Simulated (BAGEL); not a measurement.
# CH2BN (SMILES [H]B([H])C#N) at HF/3-21G (DC, density fitting with qzvpp-jkfit)

Aim: the energy difference between two shapes of CH2BN at HF/3-21G (DC, density fitting with qzvpp-jkfit), from 2 runs. 

The calculation is run with BAGEL 1.2.2.

5 further runs of the same task are left out: 1 that didn't finish, 4 set aside as unsound or not needed.

## Step 1: The system as given

CH2BN: 5 atoms, total charge 0, spin state singlet. SMILES: `[H]B([H])C#N`. The coordinates come from a GFN2-xTB relaxation.

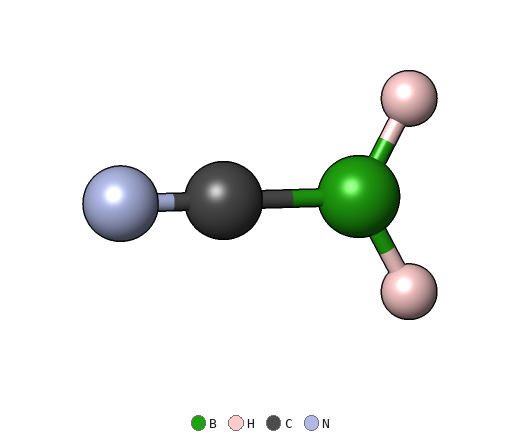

The structure, seen from a chosen angle (boron green, hydrogen pink, carbon dark grey, nitrogen light blue).

## Step 2: Energy and gradient at HF/3-21G (DC, density fitting with qzvpp-jkfit)

File input.json:

```json
{ "bagel" : [

{
  "title" : "molecule",
  "basis" : "3-21g",
  "df_basis" : "qzvpp-jkfit",
  "angstrom" : true,
  "cartesian" : true,
  "geometry" : [
    { "atom" : "B", "xyz" : [    0.303740,    0.527560,    0.008500 ] },
    { "atom" : "H", "xyz" : [    1.468860,    0.505990,    0.058320 ] },
    { "atom" : "H", "xyz" : [   -0.298270,    1.526000,   -0.026970 ] },
    { "atom" : "C", "xyz" : [   -0.450670,   -0.781610,   -0.012050 ] },
    { "atom" : "N", "xyz" : [   -1.023660,   -1.777940,   -0.027800 ] }
  ]
},
{
  "title" : "hf"
},
{
  "title" : "force",
  "method" : [
    {
      "title" : "dhf",
      "gaunt" : false,
      "breit" : false
    }
  ]
}

]}
```

Launch:

```
BAGEL_NUM_THREADS=1 BAGEL input.json > input.out
```

Output:

```text
* using 1 threads per process

  ===============================================================
  ===============================================================

  Cartesian basis functions are used
  *** Geometry ***

  { "atom" : "B", "xyz" : [      0.573985,      0.996944,      0.016063 ] },
  { "atom" : "H", "xyz" : [      2.775743,      0.956183,      0.110209 ] },
  { "atom" : "H", "xyz" : [     -0.563649,      2.883722,     -0.050966 ] },
  { "atom" : "C", "xyz" : [     -0.851643,     -1.477029,     -0.022771 ] },
  { "atom" : "N", "xyz" : [     -1.934437,     -3.359820,     -0.052534 ] },

  Number of auxiliary basis functions:      311

  Since a DF basis is specified, we compute 2- and 3-index integrals:
    o Being stored without compression. Storage requirement is 0.002 GB

  Number of basis functions:       31
  Number of electrons      :       20

[... 17 lines left out ...]
    * Permanent dipole moment:
[... 19 lines left out ...]
imaginary part of energy is nonzero!! Perhaps Fock is not Hermite for some reasons 5.624768663e-12
[... 5 lines left out ...]
imaginary part of energy is nonzero!! Perhaps Fock is not Hermite for some reasons -5.116136491e-12
[... 5 lines left out ...]
imaginary part of energy is nonzero!! Perhaps Fock is not Hermite for some reasons 6.840447506e-12
[... 5 lines left out ...]
    * SCF iteration converged.
[... 1 line left out ...]
    * Permanent dipole moment: Dirac Hartree-Fock
           (   -0.533700,    -0.927119,    -0.014964) a.u.

  * Nuclear energy gradient

    o Atom   0
        x         -0.0013171470
        y         -0.0023857733
        z          0.0000376760
    o Atom   1
        x         -0.0080897375
        y         -0.0008801909
        z         -0.0003660312
    o Atom   2
        x          0.0032785767
        y         -0.0074221539
        z          0.0001824636
    o Atom   3
        x          0.0137213764
        y          0.0239705530
        z          0.0003565578
    o Atom   4
        x         -0.0075930685
        y         -0.0132824348
        z         -0.0002106662
  * Gradient computed with                              0.89

    * METHOD: FORCE                                5.13

  ===============================================================
```

Run time: 5.7 s. Hardware: 1 thread of Arm Neoverse V2, shared host; peak memory 0.24 GiB.

## Step 3: The distorted shape

File calc.json:

```json
{ "bagel": [

{
  "title": "molecule",
  "basis": "3-21g",
  "df_basis": "qzvpp-jkfit",
  "angstrom": true,
  "cartesian": true,
  "geometry": [
    { "atom": "B", "xyz": [    0.340873,    0.408640,   -0.142752 ] },
    { "atom": "H", "xyz": [    1.494756,    0.423927,    0.088068 ] },
    { "atom": "H", "xyz": [   -0.325529,    1.420346,   -0.031633 ] },
    { "atom": "C", "xyz": [   -0.374809,   -0.636798,   -0.068348 ] },
    { "atom": "N", "xyz": [   -0.904911,   -1.742012,   -0.004763 ] }
  ]
},
{
  "title": "hf"
},
{
  "title": "force",
  "method": [
    {
      "title": "dhf",
      "gaunt": false,
      "breit": false
    }
  ]
}

]}
```

Launch:

```
BAGEL_NUM_THREADS=1 BAGEL calc.json > calc.out
```

Output:

```text
* using 1 threads per process

  ===============================================================
  ===============================================================

  Cartesian basis functions are used
  *** Geometry ***

  { "atom" : "B", "xyz" : [      0.644157,      0.772218,     -0.269762 ] },
  { "atom" : "H", "xyz" : [      2.824679,      0.801106,      0.166424 ] },
  { "atom" : "H", "xyz" : [     -0.615161,      2.684065,     -0.059778 ] },
  { "atom" : "C", "xyz" : [     -0.708286,     -1.203374,     -0.129159 ] },
  { "atom" : "N", "xyz" : [     -1.710034,     -3.291926,     -0.009001 ] },

  Number of auxiliary basis functions:      311

  Since a DF basis is specified, we compute 2- and 3-index integrals:
    o Being stored without compression. Storage requirement is 0.002 GB

  Number of basis functions:       31
  Number of electrons      :       20

[... 33 lines left out ...]
imaginary part of energy is nonzero!! Perhaps Fock is not Hermite for some reasons 2.306898284e-12
[... 5 lines left out ...]
imaginary part of energy is nonzero!! Perhaps Fock is not Hermite for some reasons -1.175237642e-11
[... 5 lines left out ...]
imaginary part of energy is nonzero!! Perhaps Fock is not Hermite for some reasons -2.975418775e-11
[... 5 lines left out ...]
imaginary part of energy is nonzero!! Perhaps Fock is not Hermite for some reasons -1.992417226e-11
[... 5 lines left out ...]
    * SCF iteration converged.
[... 1 line left out ...]
    * Permanent dipole moment: Dirac Hartree-Fock
           (   -0.363011,    -0.579081,     0.164395) a.u.

  * Nuclear energy gradient

    o Atom   0
        x         -0.1198599820
        y         -0.2438139988
        z         -0.0195319516
    o Atom   1
        x         -0.0040351573
        y         -0.0010295906
        z          0.0113072124
    o Atom   2
        x         -0.0166412091
        y          0.0011525000
        z          0.0122132233
    o Atom   3
        x          0.1990587013
        y          0.3893637282
        z         -0.0111720275
    o Atom   4
        x         -0.0585223529
        y         -0.1456726387
        z          0.0071835435
  * Gradient computed with                              0.89

    * METHOD: FORCE                                5.43

  ===============================================================
```

It took 6 s on 1 thread of Arm Neoverse V2, shared host; peak memory 0.24 GiB.

## Step 4: What came out

At HF/3-21G (DC, density fitting with qzvpp-jkfit):

| quantity | value |
| --- | --- |
| first shape: total energy | -117.52878 Eh |
| first shape: dipole moment | 2.72 D |
| first shape: largest force on an atom | 1.420 eV/Å |
| distorted shape: total energy | -117.45018 Eh |
| distorted shape: dipole moment | 1.79 D |
| distorted shape: largest force on an atom | 22.494 eV/Å |
| energy change with the atoms displaced | 2.139 eV |

**Reading.** With the atoms displaced the energy rises by 2.14 eV (206 kJ/mol). The first shape isn't relaxed at this level, so the change isn't measured from a minimum. The largest force (first shape) is 1.42 eV/Å: the shape isn't a stationary point for this species at this level.
